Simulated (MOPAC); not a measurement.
CH₃BFGaO: single-point calculation

System: CH₃BFGaO.
Method: PM6-DH+, closed shell, dispersion DH+, COSMO solvent (MOPAC 23.2.5).

The geometry comes from this level: GFN2-xTB.

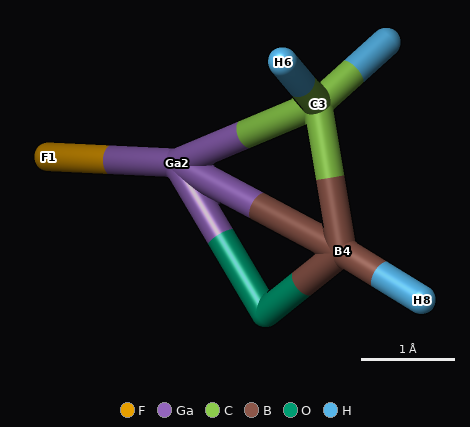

Figure 1. The structure (stick view, seen at a tilt; atoms are numbered from 1 in the order of the input). Sticks mark near contacts.

Input file (input.mop):
```
1scf rsolv=2.0 nspa=162 eps=40 pm6-dh+ aux(precision=6) t=10m threads=1
CH3BFGaO

F
Ga 1 r2
C 2 r3 1 a3
B 3 r4 2 a4 1 d4
O 4 r5 3 a5 2 d5
H 3 r6 4 a6 5 d6
H 3 r7 6 a7 4 d7
H 4 r8 5 a8 2 d8

r2 1.777507
r3 2.117769
a3 160.242470
r4 1.607789
a4 79.078130
d4 -179.982310
r5 1.313747
a5 113.826110
d5 -0.018870
r6 1.089325
a6 118.866140
d6 111.293320
r7 1.089339
a7 109.387370
d7 -141.060500
r8 1.169104
a8 122.811550
d8 179.968050
```

Machine: 1 thread of Arm Neoverse N1, 98 GiB of memory available, shared host.

Launch command:
```bash
mopac input.mop
```

What the program printed:
```
MOPAC v23.2.5
PM6-DH+ CALCULATION RESULTS

 *  PM6-DH+    - CORRECT DISPERSION AND HYDROGEN BOND TERMS USING PM6-DH+
 *  EPS=40     - USE COSMO IMPLICIT SOLVATION MODEL
 *  RSOLV=  2.000
 *  NSPA=  162
 *  1SCF       - DO 1 SCF AND THEN STOP
 *  THREADS=1  - MULTI-THREADING NOT USED
 *  AUX        - OUTPUT AUXILIARY INFORMATION
1scf rsolv=2.0 nspa=162 eps=40 pm6-dh+ aux(precision=6) t=10m threads=1 SYMMETRY
 CH3BFGaO

  ATOM    CHEMICAL      BOND LENGTH      BOND ANGLE     TWIST ANGLE
 NUMBER    SYMBOL       (ANGSTROMS)      (DEGREES)       (DEGREES)
   (I)                     NA:I           NB:NA:I       NC:NB:NA:I       NA    NB    NC
     1       F          0.00000000       0.0000000       0.0000000        0     0     0
     2      Ga          1.77750700  *    0.0000000       0.0000000        1     0     0
     3       C          2.11776900  *  160.2424700  *    0.0000000        2     1     0
     4       B          1.60778900  *   79.0781300  * -179.9823100  *     3     2     1
     5       O          1.31374700  *  113.8261100  *   -0.0188700  *     4     3     2
     6       H          1.08932500  *  118.8661400  *  111.2933200  *     3     4     5
     7       H          1.08933900  *  109.3873700  * -141.0605000  *     3     6     4
     8       H          1.16910400  *  122.8115500  *  179.9680500  *     4     5     2

          CARTESIAN COORDINATES

    NO.       ATOM           X           Y           Z

     1         F          0.0000      0.0000      0.0000
     2        Ga          1.7775      0.0000      0.0000
     3         C          3.7706      0.7159      0.0000
     4         B          4.0176     -0.8728     -0.0005
     5         O          2.9116     -1.5818     -0.0002
     6         H          4.0325      1.2885      0.8889
     7         H          4.0320      1.2885     -0.8891
     8         H          5.0812     -1.3581     -0.0002

 "Third-Generation Hydrogen-Bonding Corrections for Semiempirical QM Methods and Force Fields"

           Empirical Formula: C H3 O F Ga B  =     8 atoms

      MOLECULAR POINT GROUP   :   Cs

      RHF CALCULATION, NO. OF DOUBLY OCCUPIED LEVELS = 13

          *********************************************
          *                                           *
          *                 WARNING                   *
          *                                           *
          *********************************************

          Dispersion parameters missing for Gallium

          *********************************************
          *                                           *
          *              END OF WARNING               *
          *                                           *
          *********************************************

 -------------------------------------------------------------------------------
 1scf rsolv=2.0 nspa=162 eps=40 pm6-dh+ aux(precision=6) t=10m threads=1 SYMMETRY
 CH3BFGaO

     1SCF WAS SPECIFIED, SO BFGS WAS NOT USED
     SCF FIELD WAS ACHIEVED

                              PM6-DH+ CALCULATION

          FINAL HEAT OF FORMATION =        -77.52797 KCAL/MOL =    -324.37701 KJ/MOL
          VAN DER WAALS AREA      =        117.24 SQUARE ANGSTROMS

          DIELECTRIC ENERGY       =         -0.42120 EV
          COSMO AREA              =        117.24 SQUARE ANGSTROMS
          COSMO VOLUME            =        102.63 CUBIC ANGSTROMS

          IONIZATION POTENTIAL    =         10.792716 EV
          HOMO LUMO ENERGIES (EV) =        -10.793 -1.433
          NO. OF FILLED LEVELS    =         13
          MOLECULAR WEIGHT        =        130.5775         POINT GROUP:  Cs

          MOLECULAR DIMENSIONS (Angstroms)

            Atom       Atom       Distance
            H     8    F     1     5.25955
            O     5    H     6     3.18891
            O     5    H     7     1.70740

          SCF CALCULATIONS        =          2

          WALL-CLOCK TIME         =      0.016 SECONDS
          COMPUTATION TIME        =      0.018 SECONDS

  ATOM    CHEMICAL      BOND LENGTH      BOND ANGLE     TWIST ANGLE
 NUMBER    SYMBOL       (ANGSTROMS)      (DEGREES)       (DEGREES)
   (I)                     NA:I           NB:NA:I       NC:NB:NA:I       NA    NB    NC
     1       F          0.00000000       0.0000000       0.0000000        0     0     0
     2      Ga          1.77750700  *    0.0000000       0.0000000        1     0     0
     3       C          2.11776900  *  160.2424700  *    0.0000000        2     1     0
     4       B          1.60778900  *   79.0781300  * -179.9823100  *     3     2     1
     5       O          1.31374700  *  113.8261100  *   -0.0188700  *     4     3     2
     6       H          1.08932500  *  118.8661400  *  111.2933200  *     3     4     5
     7       H          1.08933900  *  109.3873700  * -141.0605000  *     3     6     4
     8       H          1.16910400  *  122.8115500  *  179.9680500  *     4     5     2

                             CARTESIAN COORDINATES

   1    F        0.000000000     0.000000000     0.000000000
   2   Ga        1.777507000     0.000000000     0.000000000
   3    C        3.770606321     0.715891496     0.000000000
   4    B        4.017564076    -0.872817760    -0.000487411
   5    O        2.911558592    -1.581819139    -0.000182195
   6    H        4.032529861     1.288537236     0.888876747
   7    H        4.032032216     1.288485053    -0.889074000
   8    H        5.081177630    -1.358132367    -0.000166907

           Empirical Formula: C H3 O F Ga B  =     8 atoms

      MOLECULAR POINT GROUP   :   Cs

                  EIGENVALUES
 -39.78001 -29.82811 -24.36064 -18.32083 -16.96144 -15.75115 -15.64721 -15.15059
 -14.74917 -13.53994 -13.14619 -11.11198 -10.79272  -1.43282   0.04143   0.94795
   1.32081   1.86820   3.28579   4.18711   5.50798   5.57170   5.97303

              NET ATOMIC CHARGES AND DIPOLE CONTRIBUTIONS

  ATOM NO.   TYPE          CHARGE      No. of ELECS.   s-Pop       p-Pop
    1          F          -0.375206        7.3752     1.96832     5.40688
    2         Ga           0.576043        2.4240     1.38082     1.04314
    3          C          -0.278946        4.2789     1.18795     3.09099
    4          B           0.207212        2.7928     1.02346     1.76933
    5          O          -0.562010        6.5620     1.76864     4.79337
    6          H           0.172827        0.8272     0.82717
    7          H           0.172813        0.8272     0.82719
    8          H           0.087268        0.9127     0.91273
 DIPOLE           X         Y         Z       TOTAL
 POINT-CHG.     4.829     4.012    -0.000     6.278
 HYBRID        -1.689    -0.331    -0.001     1.721
 SUM            3.140     3.681    -0.001     4.838

          ATOMIC ORBITAL ELECTRON POPULATIONS

     Atom    s        px        py        pz
    1  F   1.96832   1.46856   1.97685   1.96147
    2 Ga   1.38082   0.51524   0.42612   0.10178
    3  C   1.18795   0.74748   1.18050   1.16301
    4  B   1.02346   0.77728   0.70140   0.29064
    5  O   1.76864   1.44744   1.66119   1.68475
    6  H   0.82717
    7  H   0.82719
    8  H   0.91273

 *                    *
 * JOB ENDED NORMALLY *
 *                    *

 TOTAL JOB TIME:             0.02 SECONDS

 == MOPAC DONE ==
```

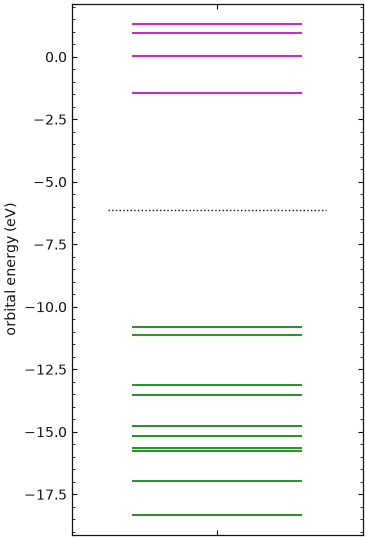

Figure 2. Orbital energies near the frontier; the dotted line parts filled from empty levels, and levels within 0.02 eV of each other stand side by side. Highest filled −10.79 eV, lowest empty −1.43 eV, 9.36 eV apart.

Key numbers:

```tsv
quantity	value
outcome	converged
heat of formation	−77.53 kcal/mol
basis functions	23
HOMO	−10.79 eV
LUMO	−1.43 eV
dipole moment	4.84 D
peak memory	0.12 GiB
```

Remarks:

Settings chosen away from the usual ones: eps; nspa; rsolv. MOPAC's energies along a path are heats of formation.
